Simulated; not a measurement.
```sh
dft run in.yaml --threads 2 --pin off --events-out ev --progress --plain --max-ram 4352MiB
```

```yaml
crystal:
  periodic: [false, false, false]
  atoms:
    - {symbol: Li, position_ang: [-1.176294, 2.022933, -2.933923]}
    - {symbol: C, position_ang: [-0.694867, 1.366852, -1.241611]}
    - {symbol: Si, position_ang: [-0.060714, -0.083808, -0.608325]}
    - {symbol: C, position_ang: [0.339814, -0.424419, 1.232466]}
    - {symbol: H, position_ang: [0.330664, -1.404820, -1.262186]}
    - {symbol: H, position_ang: [1.400919, -0.665282, 1.370576]}
    - {symbol: H, position_ang: [-0.240486, -1.272619, 1.615683]}
    - {symbol: H, position_ang: [0.100975, 0.461162, 1.827300]}
basis:
  gaussian: {orbitals: "def2-TZVPPD.json"}
total_charge: -1
hamiltonian: {xc: {name: B3LYP}, dispersion: d4}
```

Work out the structure from the coordinates.

The species is C₂H₄LiSi⁻. Its SMILES string is `[Li]/[C-]=[SiH]/C`. Among its groups: Si–H bond. This geometry has Cs symmetry. Coordination: 1 C bent; 1 Si trigonal planar; 1 C tetrahedral.

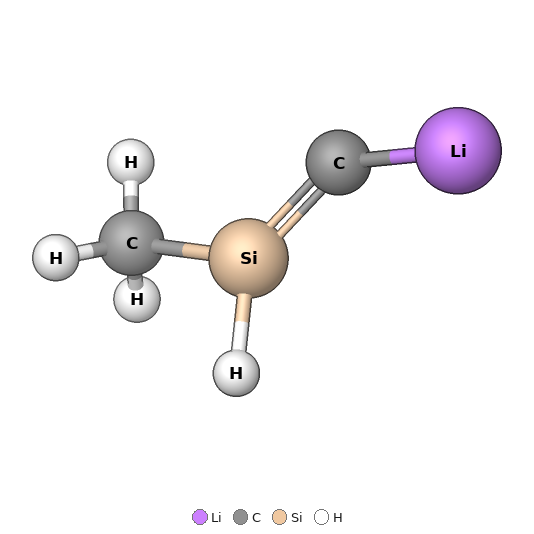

Run time: the B3LYP-D4/def2-TZVPPD run behind this (8 atoms in its input) took 4.7 s (wall time) on 2 threads of Arm Neoverse V2. The host was shared, so the time is rough. The program was a development build.
